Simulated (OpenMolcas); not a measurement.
## Multiconfigurational calculation, with input and output: Ce³⁺ complex

- system: Ce³⁺ with 6 ligands (Br; octahedron, 2.845 Å), embedded in CsCaBr3 by model potentials and point charges, whose field is part of the energies.
- method: state-averaged CASSCF, active space 1 electron in the shell 4f, basis ANO-RCC-VDZP on the metal and ANO-RCC-VDZP on the ligands, DKH2 scalar Hamiltonian, spin-orbit coupling by RASSI with atomic mean-field integrals (OpenMolcas)

**Input**
```
&GATEWAY
Basis set
Ce.ANO-RCC-VDZP.
Ce1 0.0 0.0 0.0 Angstrom
End of basis
Basis set
Br.ANO-RCC-VDZP.
L1 2.845000 0.000000 0.000000 Angstrom
L2 0.000000 2.845000 0.000000 Angstrom
L3 0.000000 0.000000 2.845000 Angstrom
End of basis
Basis set
Ca.EMB-AIMP.Sanchez-Sanz.10s7p.1s1p.ECP.CsCaBr3.
PseudoCharge
* 3 symmetry-unique lattice sites within 7.6 angstrom
End of basis
Basis set
Cs.EMB-AIMP.Sanchez-Sanz.0s.0s.ECP.CsCaBr3.
PseudoCharge
* 4 symmetry-unique lattice sites within 7.6 angstrom
End of basis
Basis set
Br.EMB-AIMP.Sanchez-Sanz.0s.0s.ECP.CsCaBr3.
PseudoCharge
* 12 symmetry-unique lattice sites within 7.6 angstrom
End of basis
Symmetry
XYZ
AngMom=0.0 0.0 0.0
AMFI
RICD
XField
1570 Angstrom 0
* Evjen-weighted lattice charges
&SEWARD
&RASSCF
FileOrb=start.orb
Symmetry=2
Spin=2
nActEl=1 0 0
Inactive=69 66
Ras2=0 7
CIRoot=7 7 1
SDav=7
CIMx=300
Iter=150 100
PrWF=0.3
OrbListing=Nothing
MaxOrb=0
LevShft=1.0
>>> COPY $Project.JobIph JOB001
&RASSI
NrOfJobIphs=1 7
1 2 3 4 5 6 7
IphNames
JOB001
EJob
SpinOrbit
DIPRint=1.0
SOCoupling=1000.0
Subsets=2
Property=9
'ANGMOM' 1 'ANGMOM' 2 'ANGMOM' 3 'MLTPL  1' 1 'MLTPL  1' 2 'MLTPL  1' 3
'AMFI' 1 'AMFI' 2 'AMFI' 3
SOProperty=3
'ANGMOM' 1 'ANGMOM' 2 'ANGMOM' 3
```

The file start.orb holds starting orbitals from an earlier step. A driver script formed the levels outside the program, from RASSI's spin-orbit matrix and the active-space energies, averaged over the components of each term or state.

Run as:
```bash
OMP_NUM_THREADS=1 MOLCAS_MEM=2457 MOLCAS_PROJECT=a pymolcas a.inp > a.log  # once for each step of the input, in one work folder
```

**Output (extracts)**
```
--- SEWARD ---
Basis set label: CE.ANO-RCC...7S6P4D2F1G.

      Electronic valence basis set:
      ------------------
      Associated Effective Charge  58.000000 au
      Associated Actual Charge     58.000000 au
      Nuclear Model: Point charge

      Shell  nPrim  nBasis  Cartesian Spherical Contaminant
         s      25       7        X
         p      22       6        X
         d      15       4                 X
         f      11       2                 X
         g       4       1                 X
                  Relativistic Douglas-Kroll-Hess integrals:
                    - DKH order of Hamiltonian: 2
                    - DKH order of Properties : 0
                  Atomic mean-field integrals
--- RASSCF ---
Wave function specifications:
      -----------------------------

      Number of closed shell electrons         270
      Number of electrons in active shells       1
      Max number of holes in RAS1 space          0
      Max nr of electrons in RAS3 space          0
      Number of inactive orbitals              135
      Number of active orbitals                  7
      Number of secondary orbitals             112
      Spin quantum number                      0.5
      State symmetry                             2
Orbital specifications:
      -----------------------

      Symmetry species                           1   2
                                                ag  au
      Frozen orbitals                            0   0
      Inactive orbitals                         69  66
      Active orbitals                            0   7
      RAS1 orbitals                              0   0
      RAS2 orbitals                              0   7
      RAS3 orbitals                              0   0
      Secondary orbitals                        60  52
      Deleted orbitals                           0   0
      Number of basis functions                129 125
      Number of CSFs                             7
      Number of root(s) required                 7
      Iter CI   SX   CI       RASSCF       Energy    max ROT     max BLB   max BLB  Level Ln srch  Step   QN
          iter iter root      energy       change     param      element    value   shift minimum  type update
 Nr of preliminary CI iterations:   1
      Total energies have been shifted. Add               -24000.00 au
        1   1   16    0  -480.37313613    0.00E+00  -7.42E-02   19 122 2  2.98E-01*  0.66   0.00    SX    NO
        2   1   16    0  -480.82508359   -4.52E-01* -4.50E-02   64  72 1  1.35E-01*  0.79   0.00    SX    NO
        3   1   14    0  -480.91654943   -9.15E-02*  2.52E-02   64  72 1  7.77E-02*  0.84   0.00    SX    NO
        4   1   14    0  -480.93958883   -2.30E-02*  1.46E-02   64  72 1  4.54E-02*  0.86   0.00    SX    NO
        5   1   13    0  -480.94696999   -7.38E-03*  1.87E-02   64  72 1  2.73E-02*  0.87   2.42    LS   YES
        6   1   13    0  -480.95086806   -3.90E-03* -3.20E-03   64 118 1 -5.37E-03*  0.88   1.11    QN   YES
        7   1   12    0  -480.95138663   -5.19E-04* -2.49E-03   64 121 1  3.27E-03*  0.88   1.79    LS   YES
        8   1   11    0  -480.95151082   -1.24E-04*  1.04E-03   19 123 2  2.03E-03*  0.88   1.01    QN   YES
        9   1   11    0  -480.95156403   -5.32E-05* -4.37E-04   28  73 1 -8.42E-04*  0.88   1.42    LS   YES
       10   1   10    0  -480.95156915   -5.12E-06* -4.39E-04   46  71 1 -9.21E-04*  0.88   1.01    QN   YES
       11   1   10    0  -480.95157628   -7.13E-06* -4.49E-04   46  71 1 -5.34E-04*  0.88   2.03    LS   YES
       12   1    9    0  -480.95157873   -2.45E-06*  1.69E-04   64  72 1 -4.56E-04*  0.88   1.00    QN   YES
       13   1    9    0  -480.95157978   -1.05E-06*  2.38E-04   64  72 1 -2.72E-04*  0.88   2.41    LS   YES
       14   1    9    0  -480.95158004   -2.54E-07*  3.45E-05    7  84 2 -3.62E-04*  0.88   0.67    QN   YES
       15   1    7    0  -480.95158027   -2.30E-07* -2.95E-05    7  84 2 -4.65E-05   0.88   1.30    QN   YES
       16   1    7    0  -480.95158032   -4.82E-08*  2.81E-05   64  72 1 -3.10E-05   0.88   1.88    QN   YES
       17   1    7    0  -480.95158033   -1.28E-08* -1.00E-05    7  84 2  1.97E-05   0.88   1.22    QN   YES
       18   1    6    0  -480.95158033   -1.55E-09   2.33E-06   61 111 2 -5.19E-06   0.88   2.50    QN   YES
      Convergence after 18 iterations
       19   1    6    0  -480.95158033   -8.51E-10   2.33E-06   55  72 1  2.01E-06   0.88   2.50    QN   YES
      Natural orbitals and occupation numbers for root  1
      sym 2:  -0.000000   1.000000   0.000000   0.000000   0.000000   0.000000   0.000000
      Natural orbitals and occupation numbers for root  2
      sym 2:   0.000000   0.000000  -0.000000  -0.000000   1.000000   0.000000   0.000000
      Natural orbitals and occupation numbers for root  3
      sym 2:   0.000000   1.000000  -0.000000  -0.000000  -0.000000   0.000000   0.000000
::    RASSCF root number  1 Total energy: -24480.95360713
::    RASSCF root number  2 Total energy: -24480.95245918
::    RASSCF root number  3 Total energy: -24480.95245918
::    RASSCF root number  4 Total energy: -24480.95245918
::    RASSCF root number  5 Total energy: -24480.95002588
::    RASSCF root number  6 Total energy: -24480.95002588
::    RASSCF root number  7 Total energy: -24480.95002588
--- RASSI ---
SPIN-FREE ENERGIES:
  (Shifted by EMIN (a.u.) =     -24480.9536071336)

 SF State       Relative EMIN(au)   Rel lowest level(eV)    D:o, cm**(-1)

     1             0.0000000000        0.0000000000              0.0000
     2             0.0011479576        0.0312375168            251.9476
     3             0.0011479576        0.0312375168            251.9476
     4             0.0011479576        0.0312375168            251.9476
     5             0.0035812493        0.0974507585            785.9934
     6             0.0035812493        0.0974507585            785.9934
     7             0.0035812493        0.0974507585            785.9934
     Dipole printing threshold changed to   1.00000000E+00
Eigenvalues of complex Hamiltonian:
   -----------------------------------
  (Shifted by EMIN (a.u.) =     -24480.9536071336)

 SO State       Relative EMIN(au)   Rel lowest level(eV)    D:o, cm**(-1)

     1            -0.0054974540        0.0000000000              0.0000
     2            -0.0054974540        0.0000000000              0.0000
     3            -0.0035255005        0.0536595881            432.7938
     4            -0.0035255005        0.0536595881            432.7938
     5            -0.0035255005        0.0536595876            432.7938
     6            -0.0035255005        0.0536595876            432.7938
     7             0.0051283577        0.2891430678           2332.0961
     8             0.0051283577        0.2891430678           2332.0961
     9             0.0067604836        0.3335554756           2690.3063
    10             0.0067604836        0.3335554756           2690.3063
    11             0.0067604836        0.3335554759           2690.3063
    12             0.0067604836        0.3335554759           2690.3063
    13             0.0080867508        0.3696450438           2981.3883
    14             0.0080867508        0.3696450438           2981.3883
Weights of the five most important spin-orbit-free states for each spin-orbit state.

 SO State  Total energy (au)           Spin-free states, spin, and weights
 -------------------------------------------------------------------------------------------------------
    1        -0.005497       1 0.5  0.4826    3 0.5  0.1725    4 0.5  0.1725    2 0.5  0.1725    7 0.5  0.0000
    2        -0.005497       1 0.5  0.4826    4 0.5  0.1725    3 0.5  0.1725    2 0.5  0.1725    7 0.5  0.0000
    3        -0.003526       7 0.5  0.3497    3 0.5  0.2428    4 0.5  0.2211    5 0.5  0.0991    6 0.5  0.0792
    4        -0.003526       7 0.5  0.3497    3 0.5  0.2428    4 0.5  0.2211    5 0.5  0.0991    6 0.5  0.0792
    5        -0.003526       2 0.5  0.3066    6 0.5  0.2728    5 0.5  0.2530    4 0.5  0.0936    3 0.5  0.0718
    6        -0.003526       2 0.5  0.3066    6 0.5  0.2728    5 0.5  0.2530    4 0.5  0.0936    3 0.5  0.0718
    7         0.005128       1 0.5  0.5174    2 0.5  0.1609    4 0.5  0.1609    3 0.5  0.1609    7 0.5  0.0000
    8         0.005128       1 0.5  0.5174    2 0.5  0.1609    4 0.5  0.1609    3 0.5  0.1609    7 0.5  0.0000
    9         0.006760       3 0.5  0.3221    7 0.5  0.2905    4 0.5  0.1713    5 0.5  0.1552    2 0.5  0.0347
   10         0.006760       3 0.5  0.3221    7 0.5  0.2905    4 0.5  0.1713    5 0.5  0.1552    2 0.5  0.0347
   11         0.006760       2 0.5  0.3173    6 0.5  0.2884    4 0.5  0.1808    5 0.5  0.1594    3 0.5  0.0300
   12         0.006760       2 0.5  0.3173    6 0.5  0.2884    4 0.5  0.1808    5 0.5  0.1594    3 0.5  0.0300
```

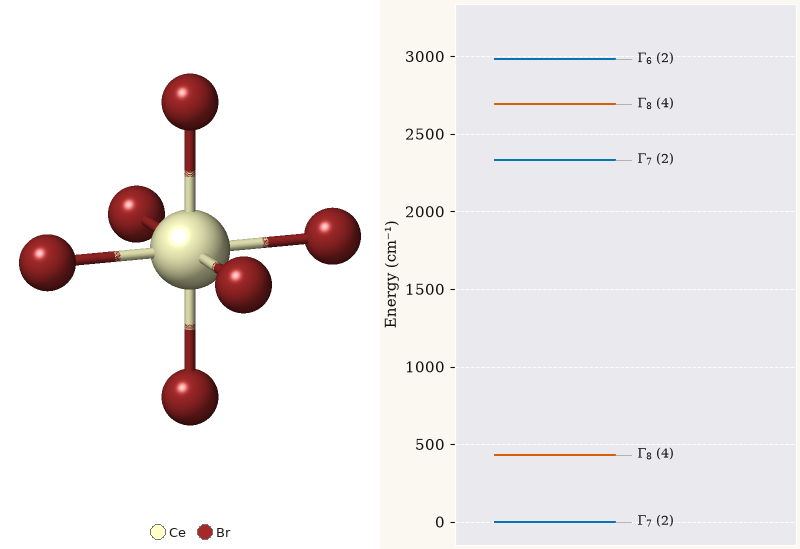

Ce³⁺ (4f) as a dopant in CsCaBr₃, a cluster with its 6 nearest Br⁻ at 2.845 Å (octahedron) embedded in model potentials and point charges; the geometry was set, not optimised, and its levels. Labels give the representation in O, Td, D4 or D3 as the site allows (double group for half-integer spin) where it could be assigned and, in brackets, the degeneracy; spin-free states, where drawn, share the zero of the spin-orbit levels. The ground level is Γ₇, a Kramers doublet, 100 % from states of spin multiplicity 2, effective J = 2.52, with |mJ| = 3/2 the largest share (83 %). Its principal g values are 1.34, 1.34 and 1.34, isotropic. The next level lies at 433 cm⁻¹ (Γ₈). The lowest J multiplet spreads over 433 cm⁻¹. The active orbitals hold 99 to 100 % metal character (Löwdin), and the Mulliken charge of the metal is +1.63.

**Summary**

| quantity | value |
| --- | --- |
| outcome | converged |
| energy of the lowest spin-free term | −24480.95361 hartree |
| energy of the lowest spin-orbit level | −24480.95910 hartree |
| largest spread among components of a term | 0.0 cm⁻¹ |
| hardware | 1 thread of Arm Neoverse V2, 24 GiB of memory available, shared host |
| wall time | 64 s |
| peak memory | 0.6 GiB |

**Remarks**

Limits: covalent bonds, ligand orbitals missing from the active space; the geometry is set by hand, with no relaxation.
